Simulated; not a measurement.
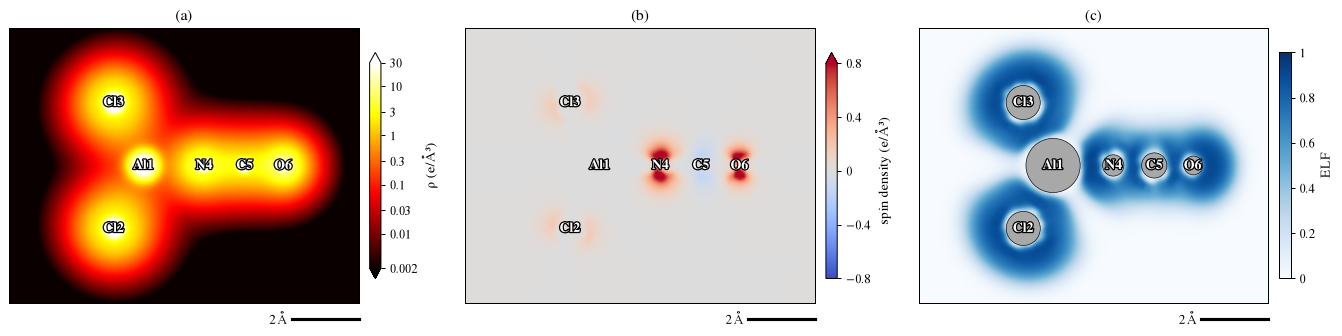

*CAlCl₂NO (charge +1, doublet). (a) electron density; (b) spin density; (c) electron localisation function on the molecular plane. Grey discs cover the atomic cores in the ELF map.*

Geometry: PBE-D4/def2-SVP.

These are results of an electronic-structure code, UKS PBE0-D4/def2-TZVP, not measurements.

Input file:

```
crystal:
  periodic: [false, false, false]
  atoms:
    - {symbol: Al, position_ang: [0.604571, 1.044603, 0.001742]}
    - {symbol: Cl, position_ang: [2.681140, 0.872033, 0.036335]}
    - {symbol: Cl, position_ang: [-0.577799, 2.760153, -0.041498]}
    - {symbol: N, position_ang: [-0.297680, -0.513416, 0.001073]}
    - {symbol: C, position_ang: [-0.912110, -1.575346, 0.001137]}
    - {symbol: O, position_ang: [-1.498112, -2.588037, 0.001199]}
basis:
  gaussian: {orbitals: def2-TZVP, initial_orbitals: start.molden}
total_charge: 1
magnetization: {spin_polarized: true, initial_magnetization: 1}
hamiltonian: {xc: pbe0, dispersion: d4}
scf: {omitted_lower_state_checks: [starts]}
output: {orbitals: {seedname: orbitals}}
```

Command:

```sh
dft run in.yaml --threads 4 --pin off --events-out ev --progress --plain --max-ram 4787MiB
```

Q: What does the map show?

A: The plane passes through Al, Cl, N, C and O nuclei. C–O (1.17 Å): ρ at the midpoint is about 3.7 e/Å³; the ELF peaks at about 0.85 between the atoms; a multiple bond. C–N (1.23 Å): ρ is about 3 e/Å³ halfway; the ELF peaks at about 0.90 between the atoms; a multiple bond. Al–N (1.80 Å): ρ is about 0.75 e/Å³ halfway; the ELF peaks at about 0.90 in the valence shell of N, 0.6 Å from its nucleus, and is about 0.60 at the midpoint. Al–Cl (2.08 Å): ρ is about 0.77 e/Å³ halfway; the ELF peaks at about 0.85 in the valence shell of Cl, 0.9 Å from its nucleus, and is about 0.80 at the midpoint. The ELF also peaks beside Cl2, O6 and Cl3, away from the bonds: non-bonding electrons, paired or unpaired. The unpaired spin (1 electron) lies mostly on N4 (about 0.4), O6 (about 0.3), Cl3 (about 0.2) and Cl2 (about 0.2), in electrons by Hirshfeld's partition.

The PBE0-D4/def2-TZVP single point behind this (6 atoms in its input) took 23 s of wall time on 4 threads of Intel Xeon at 2.5 GHz. The host was shared with other jobs. The program was a development build.
